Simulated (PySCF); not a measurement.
# C$_{5}$H$_{7}$Si (doublet): what the fields show

| atom | x (Å) | y (Å) | z (Å) |
| --- | --- | --- | --- |
| C | 1.8952 | -0.7112 | 0.1048 |
| Si | 0.2132 | -0.0997 | 0.7368 |
| C | -0.2443 | 1.6675 | 0.0848 |
| C | -1.3208 | 1.5205 | -0.6423 |
| C | -1.9130 | 0.2211 | -0.8303 |
| C | -1.2808 | -0.7825 | -0.2001 |
| H | 2.0459 | -1.7534 | 0.3680 |
| H | 2.7045 | -0.1378 | 0.5451 |
| H | 1.9697 | -0.6235 | -0.9749 |
| H | 0.0774 | -0.1792 | 2.1956 |
| H | 0.2759 | 2.5820 | 0.2942 |
| H | -2.7974 | 0.0988 | -1.4391 |
| H | -1.6299 | -1.8022 | -0.2603 |

Geometry: GFN2-xTB.

Method: PySCF, UKS B3LYP, pcH-1 on C H Si, non-relativistic, mean-field spin-orbit, GIAO.

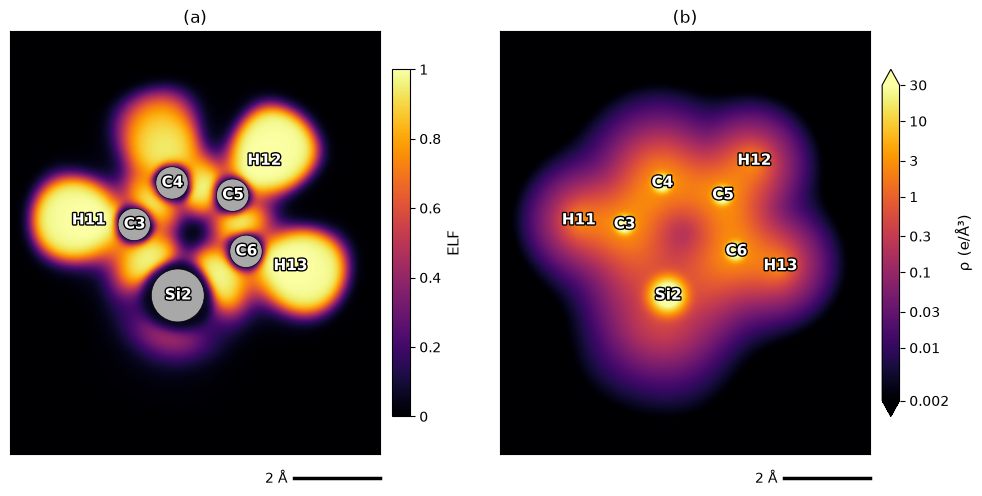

Figure 1. (a) ELF; (b) electron density on the plane of atoms C4, C5 and C6. Grey discs cover the atomic cores in the ELF map.

Q: Interpret the plot.

A:
- The plane passes through Si, C and H nuclei.
- C–C (1.31 Å): ρ at the midpoint is about 2.4 e/Å³; the ELF peaks at about 0.90 between the atoms; a multiple bond.
- C–Si (1.89 Å): ρ is about 0.93 e/Å³ halfway; the ELF peaks at about 0.95 between the atoms (a shared electron pair).
- C–H (1.07 Å): the density is about 2 e/Å³ at the midpoint; the ELF climbs to about 1 towards the hydrogen, as it does in any bond to H; a covalent bond by its length.
- C–C (1.44 Å): ρ is about 1.9 e/Å³ halfway; the ELF peaks at about 0.95 between the atoms (a covalent bond).
- C–Si (1.94 Å): the density is about 0.83 e/Å³ at the midpoint; the ELF peaks at about 0.95 between the atoms; a shared electron pair.
- The ELF also peaks beside C4, away from the bonds: non-bonding electrons, paired or unpaired.

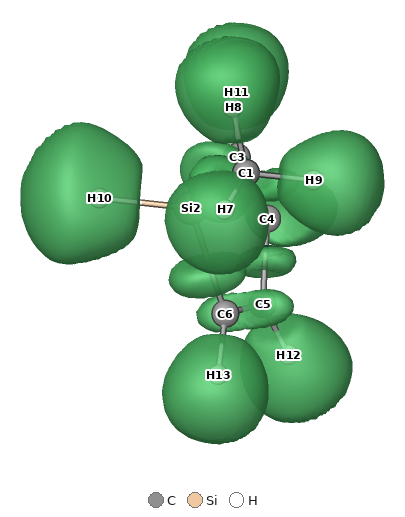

Figure 2. Isosurface of the ELF at 0.85 (green), seen at an oblique angle. Only the valence region is drawn (cores and ρ < 0.01 e/Å³ removed).

Q: Where are the electrons localised?

A: At this value the surface marks out three regions between bonded C–C atoms (shared pairs), three regions between bonded C–Si atoms (shared pairs), seven regions around hydrogen nuclei and one lobe on C, pointing away from the bonds (non-bonding electrons).

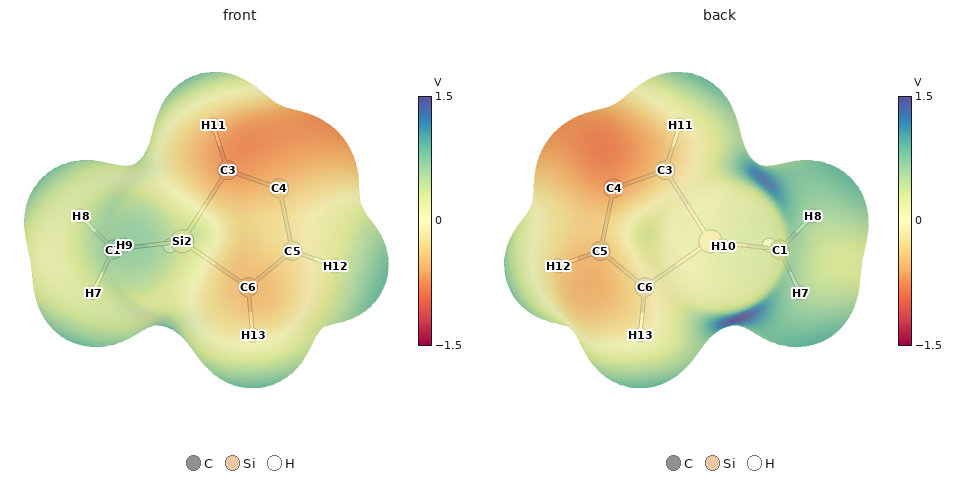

Figure 3. The molecular electrostatic potential painted on the density surface at 0.002 e/bohr³, seen from the front and from behind; the colour scale runs from red (negative) to blue (positive).

Q: Describe the electrostatic potential map.

A: The most negative region (about −0.8 V, or −18 kcal/mol for a unit charge) lies over C3 and C4, the most positive (about +1.4 V, or +32 kcal/mol for a unit charge) over Si2.

The PySCF run behind this (13 atoms in its input) took 31 s of wall time on one thread of Intel Xeon 6975P-C, with a peak memory of 0.89 GiB. The host was shared with other jobs.
